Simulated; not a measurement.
**Molecular dynamics of GeH$_{4}$BrCl (part 1 of 4)**

The run: molecular dynamics of GeH$_{4}$BrCl. Method and program: RKS BLYP-D4/def2-SVP.

It belongs to a series of runs on one base structure; here: dynamics from the highest image of the converged band. Figures and captions count atoms from 1; the log counts them from 0 in places.

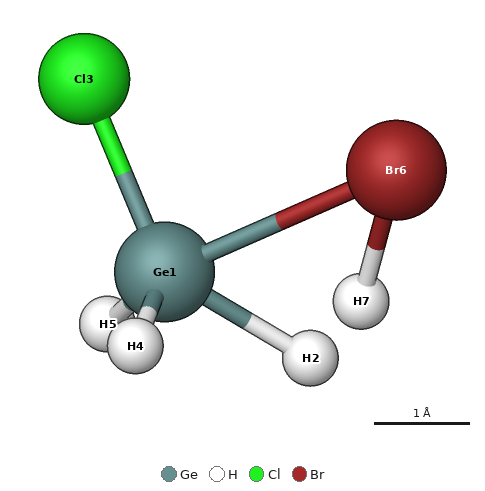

Figure 1. The structure as given in the input (ball-and-stick view, seen at a tilt; atoms are numbered from 1 in the order of the input). Sticks mark near contacts.

The input
```yaml
crystal:
  periodic: [false, false, false]
  atoms:
    - { symbol: Ge, position_ang: [0.233569, 0.09232, -0.089409] }
    - { symbol: H, position_ang: [-0.48106, 0.228632, 1.613082] }
    - { symbol: Cl, position_ang: [2.164889, -0.204922, -1.101151] }
    - { symbol: H, position_ang: [-0.6537, 1.142365, -0.787204] }
    - { symbol: H, position_ang: [-0.286396, -1.376107, -0.051697] }
    - { symbol: Br, position_ang: [1.470356, 2.111567, 1.568497] }
    - { symbol: H, position_ang: [0.132744, 0.942146, 1.81978] }
basis:
  gaussian: { orbitals: def2-SVP }
hamiltonian:
  xc: blyp
  dispersion: d4
md:
  timestep: 0.5
  n_steps: 200
  ensemble: nve
  temperature: 300.0
  initial_velocities: maxwell_boltzmann
  seed: 4100
```

Command:
```bash
dft run input.yaml --threads 2 --pin off --max-ram 3072MiB --backend cpu --events-out ev --progress --plain --runs-dir out
```

What the program printed
```
Engine: dft, aarch64-unknown-linux-gnu
Functional definition: BLYP
  parameter beta = 0.0042
  parameter a = 0.04918
  parameter b = 0.132
  parameter c = 0.2533
  parameter d = 0.349
  exchange = b88_x(beta = beta)
  correlation = lyp_c(a = a, b = b, c = c, d = d)
1123 factors; their error is unknown
mean field evaluation 1: about -139132.3197 eV, gradient 2.9e1 eV
mean field evaluation 2: about -139129.4784 eV, gradient 4.6e1 eV
mean field evaluation 4: about -139133.6956 eV, gradient 3.2e0 eV
mean field evaluation 8: about -139133.6305 eV, gradient 9.1e-2 eV
mean field -139133.63048085 eV, -5113.0666120091 hartree, gradient 6.0e-5 eV, S^2 0.000000; 0 other end points of the search recorded, 0 dependent functions left out
the calculation of the forces begins
reference -139133.63081412 eV, -5113.0666242569 hartree; 44, 44 occupied and 58, 58 virtual orbitals, 1123 factors
md step     0: t =     0.00 fs  T =   300.0 K  F+E_penalty+E_count = -139133.99021743 eV  E_kin = 0.193890 eV  conserved = -139133.79632744 eV  (24 SCF iters)
these checks for a lower state are left out or cut short: starts, cluster_reference, orbital_swaps, neighbouring_geometries, increment
1123 factors; their error is unknown
mean field evaluation 16: about -139133.7240 eV, gradient 6.6e-1 eV
mean field -139133.62853481 eV, -5113.0665404936 hartree, gradient 2.5e-5 eV, S^2 0.000000; 0 other end points of the search recorded, 0 dependent functions left out
the calculation of the forces begins
reference -139133.62886796 eV, -5113.0665527368 hartree; 44, 44 occupied and 58, 58 virtual orbitals, 1123 factors
md step     1: t =     0.50 fs  T =   298.0 K  F+E_penalty+E_count = -139133.98889862 eV  E_kin = 0.192580 eV  conserved = -139133.79631858 eV  (28 SCF iters, 3 dispersion substeps)
[... from here on the SCF iterations and repeated set-up lines of each step are left out, up to the last step ...]
md step     2: t =     1.00 fs  T =   292.4 K  F+E_penalty+E_count = -139133.98524481 eV  E_kin = 0.188967 eV  conserved = -139133.79627737 eV  (28 SCF iters, 3 dispersion substeps)
md step     3: t =     1.50 fs  T =   284.3 K  F+E_penalty+E_count = -139133.97994783 eV  E_kin = 0.183742 eV  conserved = -139133.79620632 eV  (29 SCF iters, 3 dispersion substeps)
md step     4: t =     2.00 fs  T =   275.5 K  F+E_penalty+E_count = -139133.97415924 eV  E_kin = 0.178045 eV  conserved = -139133.79611377 eV  (29 SCF iters, 3 dispersion substeps)
md step     5: t =     2.50 fs  T =   268.2 K  F+E_penalty+E_count = -139133.96934809 eV  E_kin = 0.173335 eV  conserved = -139133.79601313 eV  (29 SCF iters, 3 dispersion substeps)
md step     6: t =     3.00 fs  T =   264.8 K  F+E_penalty+E_count = -139133.96708052 eV  E_kin = 0.171159 eV  conserved = -139133.79592121 eV  (29 SCF iters, 3 dispersion substeps)
md step     7: t =     3.50 fs  T =   267.5 K  F+E_penalty+E_count = -139133.96875550 eV  E_kin = 0.172902 eV  conserved = -139133.79585342 eV  (29 SCF iters, 3 dispersion substeps)
md step     8: t =     4.00 fs  T =   277.8 K  F+E_penalty+E_count = -139133.97536054 eV  E_kin = 0.179539 eV  conserved = -139133.79582108 eV  (29 SCF iters, 3 dispersion substeps)
md step     9: t =     4.50 fs  T =   296.3 K  F+E_penalty+E_count = -139133.98731660 eV  E_kin = 0.191488 eV  conserved = -139133.79582813 eV  (29 SCF iters, 3 dispersion substeps)
md step    10: t =     5.00 fs  T =   322.8 K  F+E_penalty+E_count = -139134.00448375 eV  E_kin = 0.208613 eV  conserved = -139133.79587120 eV  (29 SCF iters, 3 dispersion substeps)
md step    11: t =     5.50 fs  T =   356.5 K  F+E_penalty+E_count = -139134.02633464 eV  E_kin = 0.230389 eV  conserved = -139133.79594528 eV  (29 SCF iters, 3 dispersion substeps)
md step    12: t =     6.00 fs  T =   396.2 K  F+E_penalty+E_count = -139134.05211148 eV  E_kin = 0.256056 eV  conserved = -139133.79605512 eV  (29 SCF iters, 3 dispersion substeps)
md step    13: t =     6.50 fs  T =   440.0 K  F+E_penalty+E_count = -139134.08061183 eV  E_kin = 0.284396 eV  conserved = -139133.79621601 eV  (29 SCF iters, 3 dispersion substeps)
md step    14: t =     7.00 fs  T =   484.7 K  F+E_penalty+E_count = -139134.10970994 eV  E_kin = 0.313287 eV  conserved = -139133.79642329 eV  (29 SCF iters, 3 dispersion substeps)
md step    15: t =     7.50 fs  T =   525.9 K  F+E_penalty+E_count = -139134.13649371 eV  E_kin = 0.339873 eV  conserved = -139133.79662080 eV  (29 SCF iters, 3 dispersion substeps)
md step    16: t =     8.00 fs  T =   559.7 K  F+E_penalty+E_count = -139134.15844174 eV  E_kin = 0.361745 eV  conserved = -139133.79669687 eV  (28 SCF iters, 3 dispersion substeps)
md step    17: t =     8.50 fs  T =   585.9 K  F+E_penalty+E_count = -139134.17522757 eV  E_kin = 0.378697 eV  conserved = -139133.79653070 eV  (28 SCF iters, 3 dispersion substeps)
md step    18: t =     9.00 fs  T =   609.9 K  F+E_penalty+E_count = -139134.19031882 eV  E_kin = 0.394205 eV  conserved = -139133.79611382 eV  (29 SCF iters, 3 dispersion substeps)
md step    19: t =     9.50 fs  T =   642.2 K  F+E_penalty+E_count = -139134.21071772 eV  E_kin = 0.415050 eV  conserved = -139133.79566803 eV  (29 SCF iters, 3 dispersion substeps)
md step    20: t =    10.00 fs  T =   693.0 K  F+E_penalty+E_count = -139134.24342231 eV  E_kin = 0.447876 eV  conserved = -139133.79554596 eV  (29 SCF iters, 3 dispersion substeps)
md step    21: t =    10.50 fs  T =   765.0 K  F+E_penalty+E_count = -139134.29030245 eV  E_kin = 0.494415 eV  conserved = -139133.79588726 eV  (29 SCF iters, 3 dispersion substeps)
md step    22: t =    11.00 fs  T =   850.6 K  F+E_penalty+E_count = -139134.34616244 eV  E_kin = 0.549713 eV  conserved = -139133.79644948 eV  (29 SCF iters, 3 dispersion substeps)
md step    23: t =    11.50 fs  T =   936.8 K  F+E_penalty+E_count = -139134.40233443 eV  E_kin = 0.605483 eV  conserved = -139133.79685142 eV  (29 SCF iters, 3 dispersion substeps)
md step    24: t =    12.00 fs  T =  1014.3 K  F+E_penalty+E_count = -139134.45243970 eV  E_kin = 0.655534 eV  conserved = -139133.79690610 eV  (29 SCF iters, 3 dispersion substeps)
md step    25: t =    12.50 fs  T =  1081.3 K  F+E_penalty+E_count = -139134.49551223 eV  E_kin = 0.698821 eV  conserved = -139133.79669105 eV  (29 SCF iters, 3 dispersion substeps)
md step    26: t =    13.00 fs  T =  1142.9 K  F+E_penalty+E_count = -139134.53503331 eV  E_kin = 0.738628 eV  conserved = -139133.79640542 eV  (29 SCF iters, 3 dispersion substeps)
md step    27: t =    13.50 fs  T =  1205.7 K  F+E_penalty+E_count = -139134.57543914 eV  E_kin = 0.779229 eV  conserved = -139133.79621053 eV  (30 SCF iters, 3 dispersion substeps)
md step    28: t =    14.00 fs  T =  1273.5 K  F+E_penalty+E_count = -139134.61919598 eV  E_kin = 0.823071 eV  conserved = -139133.79612486 eV  (29 SCF iters, 3 dispersion substeps)
md step    29: t =    14.50 fs  T =  1347.3 K  F+E_penalty+E_count = -139134.66689003 eV  E_kin = 0.870782 eV  conserved = -139133.79610820 eV  (29 SCF iters, 3 dispersion substeps)
md step    30: t =    15.00 fs  T =  1427.2 K  F+E_penalty+E_count = -139134.71855130 eV  E_kin = 0.922399 eV  conserved = -139133.79615245 eV  (29 SCF iters, 3 dispersion substeps)
md step    31: t =    15.50 fs  T =  1512.8 K  F+E_penalty+E_count = -139134.77402860 eV  E_kin = 0.977731 eV  conserved = -139133.79629772 eV  (29 SCF iters, 3 dispersion substeps)
md step    32: t =    16.00 fs  T =  1602.1 K  F+E_penalty+E_count = -139134.83204919 eV  E_kin = 1.035424 eV  conserved = -139133.79662558 eV  (28 SCF iters, 3 dispersion substeps)
md step    33: t =    16.50 fs  T =  1688.1 K  F+E_penalty+E_count = -139134.88814152 eV  E_kin = 1.091026 eV  conserved = -139133.79711523 eV  (29 SCF iters, 3 dispersion substeps)
md step    34: t =    17.00 fs  T =  1759.7 K  F+E_penalty+E_count = -139134.93478178 eV  E_kin = 1.137268 eV  conserved = -139133.79751350 eV  (28 SCF iters, 3 dispersion substeps)
md step    35: t =    17.50 fs  T =  1808.1 K  F+E_penalty+E_count = -139134.96605493 eV  E_kin = 1.168602 eV  conserved = -139133.79745252 eV  (29 SCF iters, 3 dispersion substeps)
md step    36: t =    18.00 fs  T =  1836.2 K  F+E_penalty+E_count = -139134.98352348 eV  E_kin = 1.186763 eV  conserved = -139133.79676026 eV  (26 SCF iters, 3 dispersion substeps)
md step    37: t =    18.50 fs  T =  1860.4 K  F+E_penalty+E_count = -139134.99820694 eV  E_kin = 1.202385 eV  conserved = -139133.79582175 eV  (28 SCF iters, 3 dispersion substeps)
md step    38: t =    19.00 fs  T =  1901.4 K  F+E_penalty+E_count = -139135.02428896 eV  E_kin = 1.228853 eV  conserved = -139133.79543629 eV  (29 SCF iters, 3 dispersion substeps)
md step    39: t =    19.50 fs  T =  1967.4 K  F+E_penalty+E_count = -139135.06747773 eV  E_kin = 1.271520 eV  conserved = -139133.79595742 eV  (27 SCF iters, 3 dispersion substeps)
md step    40: t =    20.00 fs  T =  2047.3 K  F+E_penalty+E_count = -139135.12003030 eV  E_kin = 1.323188 eV  conserved = -139133.79684239 eV  (27 SCF iters, 3 dispersion substeps)
md step    41: t =    20.50 fs  T =  2121.4 K  F+E_penalty+E_count = -139135.16843700 eV  E_kin = 1.371093 eV  conserved = -139133.79734421 eV  (27 SCF iters, 3 dispersion substeps)
md step    42: t =    21.00 fs  T =  2177.4 K  F+E_penalty+E_count = -139135.20448891 eV  E_kin = 1.407250 eV  conserved = -139133.79723933 eV  (28 SCF iters, 3 dispersion substeps)
md step    43: t =    21.50 fs  T =  2216.4 K  F+E_penalty+E_count = -139135.22920901 eV  E_kin = 1.432427 eV  conserved = -139133.79678189 eV  (27 SCF iters, 3 dispersion substeps)
md step    44: t =    22.00 fs  T =  2248.2 K  F+E_penalty+E_count = -139135.24936270 eV  E_kin = 1.453042 eV  conserved = -139133.79632026 eV  (27 SCF iters, 3 dispersion substeps)
md step    45: t =    22.50 fs  T =  2283.3 K  F+E_penalty+E_count = -139135.27176625 eV  E_kin = 1.475722 eV  conserved = -139133.79604398 eV  (28 SCF iters, 3 dispersion substeps)
md step    46: t =    23.00 fs  T =  2327.3 K  F+E_penalty+E_count = -139135.30011035 eV  E_kin = 1.504144 eV  conserved = -139133.79596676 eV  (28 SCF iters, 3 dispersion substeps)
md step    47: t =    23.50 fs  T =  2381.6 K  F+E_penalty+E_count = -139135.33528233 eV  E_kin = 1.539209 eV  conserved = -139133.79607379 eV  (28 SCF iters, 3 dispersion substeps)
md step    48: t =    24.00 fs  T =  2444.0 K  F+E_penalty+E_count = -139135.37595517 eV  E_kin = 1.579559 eV  conserved = -139133.79639572 eV  (27 SCF iters, 3 dispersion substeps)
md step    49: t =    24.50 fs  T =  2507.7 K  F+E_penalty+E_count = -139135.41764225 eV  E_kin = 1.620725 eV  conserved = -139133.79691677 eV  (25 SCF iters, 3 dispersion substeps)
md step    50: t =    25.00 fs  T =  2560.8 K  F+E_penalty+E_count = -139135.45248448 eV  E_kin = 1.655060 eV  conserved = -139133.79742494 eV  (28 SCF iters, 3 dispersion substeps)
md step    51: t =    25.50 fs  T =  2592.2 K  F+E_penalty+E_count = -139135.47290643 eV  E_kin = 1.675369 eV  conserved = -139133.79753770 eV  (28 SCF iters, 3 dispersion substeps)
md step    52: t =    26.00 fs  T =  2600.7 K  F+E_penalty+E_count = -139135.47783087 eV  E_kin = 1.680858 eV  conserved = -139133.79697274 eV  (28 SCF iters, 3 dispersion substeps)
md step    53: t =    26.50 fs  T =  2600.2 K  F+E_penalty+E_count = -139135.47648809 eV  E_kin = 1.680512 eV  conserved = -139133.79597656 eV  (28 SCF iters, 3 dispersion substeps)
md step    54: t =    27.00 fs  T =  2612.9 K  F+E_penalty+E_count = -139135.48408815 eV  E_kin = 1.688719 eV  conserved = -139133.79536930 eV  (28 SCF iters, 3 dispersion substeps)
md step    55: t =    27.50 fs  T =  2651.9 K  F+E_penalty+E_count = -139135.50967559 eV  E_kin = 1.713939 eV  conserved = -139133.79573701 eV  (26 SCF iters, 3 dispersion substeps)
md step    56: t =    28.00 fs  T =  2709.5 K  F+E_penalty+E_count = -139135.54782677 eV  E_kin = 1.751141 eV  conserved = -139133.79668576 eV  (28 SCF iters, 3 dispersion substeps)
md step    57: t =    28.50 fs  T =  2764.7 K  F+E_penalty+E_count = -139135.58420421 eV  E_kin = 1.786850 eV  conserved = -139133.79735413 eV  (28 SCF iters, 3 dispersion substeps)
md step    58: t =    29.00 fs  T =  2801.7 K  F+E_penalty+E_count = -139135.60806810 eV  E_kin = 1.810713 eV  conserved = -139133.79735548 eV  (26 SCF iters, 3 dispersion substeps)
md step    59: t =    29.50 fs  T =  2818.8 K  F+E_penalty+E_count = -139135.61864594 eV  E_kin = 1.821760 eV  conserved = -139133.79688594 eV  (26 SCF iters, 3 dispersion substeps)
md step    60: t =    30.00 fs  T =  2825.9 K  F+E_penalty+E_count = -139135.62270617 eV  E_kin = 1.826376 eV  conserved = -139133.79633033 eV  (26 SCF iters, 3 dispersion substeps)
md step    61: t =    30.50 fs  T =  2835.6 K  F+E_penalty+E_count = -139135.62858255 eV  E_kin = 1.832631 eV  conserved = -139133.79595196 eV  (25 SCF iters, 3 dispersion substeps)
md step    62: t =    31.00 fs  T =  2856.2 K  F+E_penalty+E_count = -139135.64181460 eV  E_kin = 1.845982 eV  conserved = -139133.79583254 eV  (26 SCF iters, 3 dispersion substeps)
md step    63: t =    31.50 fs  T =  2890.5 K  F+E_penalty+E_count = -139135.66409432 eV  E_kin = 1.868117 eV  conserved = -139133.79597716 eV  (26 SCF iters, 3 dispersion substeps)
md step    64: t =    32.00 fs  T =  2935.2 K  F+E_penalty+E_count = -139135.69340271 eV  E_kin = 1.897018 eV  conserved = -139133.79638474 eV  (26 SCF iters, 3 dispersion substeps)
md step    65: t =    32.50 fs  T =  2981.2 K  F+E_penalty+E_count = -139135.72373598 eV  E_kin = 1.926756 eV  conserved = -139133.79697990 eV  (26 SCF iters, 3 dispersion substeps)
md step    66: t =    33.00 fs  T =  3015.0 K  F+E_penalty+E_count = -139135.74609053 eV  E_kin = 1.948586 eV  conserved = -139133.79750458 eV  (26 SCF iters, 3 dispersion substeps)
md step    67: t =    33.50 fs  T =  3025.3 K  F+E_penalty+E_count = -139135.75280188 eV  E_kin = 1.955237 eV  conserved = -139133.79756530 eV  (26 SCF iters, 3 dispersion substeps)
md step    68: t =    34.00 fs  T =  3012.2 K  F+E_penalty+E_count = -139135.74372001 eV  E_kin = 1.946803 eV  conserved = -139133.79691678 eV  (26 SCF iters, 3 dispersion substeps)
md step    69: t =    34.50 fs  T =  2991.6 K  F+E_penalty+E_count = -139135.72937629 eV  E_kin = 1.933492 eV  conserved = -139133.79588406 eV  (26 SCF iters, 3 dispersion substeps)
md step    70: t =    35.00 fs  T =  2986.5 K  F+E_penalty+E_count = -139135.72548555 eV  E_kin = 1.930147 eV  conserved = -139133.79533872 eV  (26 SCF iters, 3 dispersion substeps)
md step    71: t =    35.50 fs  T =  3008.5 K  F+E_penalty+E_count = -139135.74016220 eV  E_kin = 1.944364 eV  conserved = -139133.79579837 eV  (26 SCF iters, 3 dispersion substeps)
md step    72: t =    36.00 fs  T =  3047.9 K  F+E_penalty+E_count = -139135.76661038 eV  E_kin = 1.969845 eV  conserved = -139133.79676533 eV  (26 SCF iters, 3 dispersion substeps)
md step    73: t =    36.50 fs  T =  3083.3 K  F+E_penalty+E_count = -139135.79012929 eV  E_kin = 1.992748 eV  conserved = -139133.79738126 eV  (26 SCF iters, 3 dispersion substeps)
md step    74: t =    37.00 fs  T =  3099.7 K  F+E_penalty+E_count = -139135.80068735 eV  E_kin = 2.003364 eV  conserved = -139133.79732383 eV  (26 SCF iters, 3 dispersion substeps)
md step    75: t =    37.50 fs  T =  3096.9 K  F+E_penalty+E_count = -139135.79834943 eV  E_kin = 2.001517 eV  conserved = -139133.79683218 eV  (27 SCF iters, 3 dispersion substeps)
md step    76: t =    38.00 fs  T =  3085.1 K  F+E_penalty+E_count = -139135.79021140 eV  E_kin = 1.993928 eV  conserved = -139133.79628359 eV  (25 SCF iters, 3 dispersion substeps)
md step    77: t =    38.50 fs  T =  3077.0 K  F+E_penalty+E_count = -139135.78456885 eV  E_kin = 1.988644 eV  conserved = -139133.79592507 eV  (25 SCF iters, 3 dispersion substeps)
md step    78: t =    39.00 fs  T =  3080.6 K  F+E_penalty+E_count = -139135.78685513 eV  E_kin = 1.991012 eV  conserved = -139133.79584284 eV  (25 SCF iters, 3 dispersion substeps)
md step    79: t =    39.50 fs  T =  3098.1 K  F+E_penalty+E_count = -139135.79833245 eV  E_kin = 2.002282 eV  conserved = -139133.79605036 eV  (24 SCF iters, 3 dispersion substeps)
md step    80: t =    40.00 fs  T =  3124.6 K  F+E_penalty+E_count = -139135.81592874 eV  E_kin = 2.019408 eV  conserved = -139133.79652078 eV  (25 SCF iters, 3 dispersion substeps)
md step    81: t =    40.50 fs  T =  3149.3 K  F+E_penalty+E_count = -139135.83251919 eV  E_kin = 2.035399 eV  conserved = -139133.79712012 eV  (24 SCF iters, 3 dispersion substeps)
md step    82: t =    41.00 fs  T =  3158.8 K  F+E_penalty+E_count = -139135.83910610 eV  E_kin = 2.041564 eV  conserved = -139133.79754186 eV  (25 SCF iters, 3 dispersion substeps)
md step    83: t =    41.50 fs  T =  3144.7 K  F+E_penalty+E_count = -139135.82984529 eV  E_kin = 2.032445 eV  conserved = -139133.79740025 eV  (25 SCF iters, 3 dispersion substeps)
md step    84: t =    42.00 fs  T =  3111.9 K  F+E_penalty+E_count = -139135.80779581 eV  E_kin = 2.011221 eV  conserved = -139133.79657465 eV  (25 SCF iters, 3 dispersion substeps)
md step    85: t =    42.50 fs  T =  3079.8 K  F+E_penalty+E_count = -139135.78606976 eV  E_kin = 1.990480 eV  conserved = -139133.79558953 eV  (25 SCF iters, 3 dispersion substeps)
md step    86: t =    43.00 fs  T =  3070.1 K  F+E_penalty+E_count = -139135.77954817 eV  E_kin = 1.984213 eV  conserved = -139133.79533534 eV  (27 SCF iters, 3 dispersion substeps)
md step    87: t =    43.50 fs  T =  3088.3 K  F+E_penalty+E_count = -139135.79203852 eV  E_kin = 1.995988 eV  conserved = -139133.79605017 eV  (26 SCF iters, 3 dispersion substeps)
md step    88: t =    44.00 fs  T =  3119.2 K  F+E_penalty+E_count = -139135.81293991 eV  E_kin = 2.015935 eV  conserved = -139133.79700445 eV  (26 SCF iters, 3 dispersion substeps)
md step    89: t =    44.50 fs  T =  3141.2 K  F+E_penalty+E_count = -139135.82755892 eV  E_kin = 2.030134 eV  conserved = -139133.79742507 eV  (25 SCF iters, 3 dispersion substeps)
md step    90: t =    45.00 fs  T =  3143.3 K  F+E_penalty+E_count = -139135.82869208 eV  E_kin = 2.031507 eV  conserved = -139133.79718475 eV  (25 SCF iters, 3 dispersion substeps)
md step    91: t =    45.50 fs  T =  3129.5 K  F+E_penalty+E_count = -139135.81922302 eV  E_kin = 2.022609 eV  conserved = -139133.79661452 eV  (25 SCF iters, 3 dispersion substeps)
md step    92: t =    46.00 fs  T =  3112.2 K  F+E_penalty+E_count = -139135.80752287 eV  E_kin = 2.011440 eV  conserved = -139133.79608319 eV  (24 SCF iters, 3 dispersion substeps)
md step    93: t =    46.50 fs  T =  3103.6 K  F+E_penalty+E_count = -139135.80168167 eV  E_kin = 2.005881 eV  conserved = -139133.79580050 eV  (25 SCF iters, 3 dispersion substeps)
md step    94: t =    47.00 fs  T =  3110.3 K  F+E_penalty+E_count = -139135.80602474 eV  E_kin = 2.010189 eV  conserved = -139133.79583592 eV  (25 SCF iters, 3 dispersion substeps)
md step    95: t =    47.50 fs  T =  3131.4 K  F+E_penalty+E_count = -139135.82002199 eV  E_kin = 2.023835 eV  conserved = -139133.79618681 eV  (24 SCF iters, 3 dispersion substeps)
md step    96: t =    48.00 fs  T =  3158.8 K  F+E_penalty+E_count = -139135.83830972 eV  E_kin = 2.041528 eV  conserved = -139133.79678214 eV  (24 SCF iters, 3 dispersion substeps)
md step    97: t =    48.50 fs  T =  3178.7 K  F+E_penalty+E_count = -139135.85179960 eV  E_kin = 2.054385 eV  conserved = -139133.79741472 eV  (26 SCF iters, 3 dispersion substeps)
md step    98: t =    49.00 fs  T =  3177.2 K  F+E_penalty+E_count = -139135.85113962 eV  E_kin = 2.053422 eV  conserved = -139133.79771737 eV  (25 SCF iters, 3 dispersion substeps)
md step    99: t =    49.50 fs  T =  3149.0 K  F+E_penalty+E_count = -139135.83251492 eV  E_kin = 2.035177 eV  conserved = -139133.79733817 eV  (24 SCF iters, 3 dispersion substeps)
md step   100: t =    50.00 fs  T =  3104.2 K  F+E_penalty+E_count = -139135.80259729 eV  E_kin = 2.006240 eV  conserved = -139133.79635686 eV  (24 SCF iters, 3 dispersion substeps)
```

Run time: the BLYP-D4/def2-SVP dynamics run behind this (7 atoms in its input) took 4.7 min (wall time) on 2 threads of Arm Neoverse V1, with a peak memory of 0.14 GiB. The host was shared, so the time is rough. The program was a development build.
